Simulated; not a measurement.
Np⁸⁰⁺ (Z = 93, 13 electrons) in the configuration [Ne] 3s2 3p1 (open shells shared over both j by 2j + 1). Method: Dirac Kohn-Sham, LDA (Slater exchange, Perdew-Wang correlation), spin-unpolarised, spherical densities, finite nucleus; computed with the in-house radial solver.

Wanted: the number of electrons inside radius r (solid) and the radial density 4πr²ρ (dashed).

The count levels off at 13 electrons. Half of them lie within 0.0504 bohr, 90 % within 0.144 bohr and 99 % within 0.225 bohr. The radial density has a minimum at 0.0192 bohr, where the count stands at 2.2; this parts the shells that the density resolves.

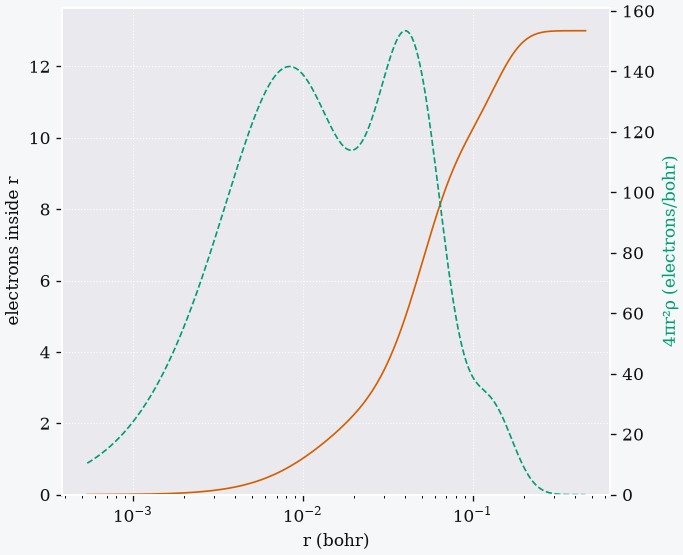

The run behind this took 0.04 s of wall time on one thread (processor not recorded).
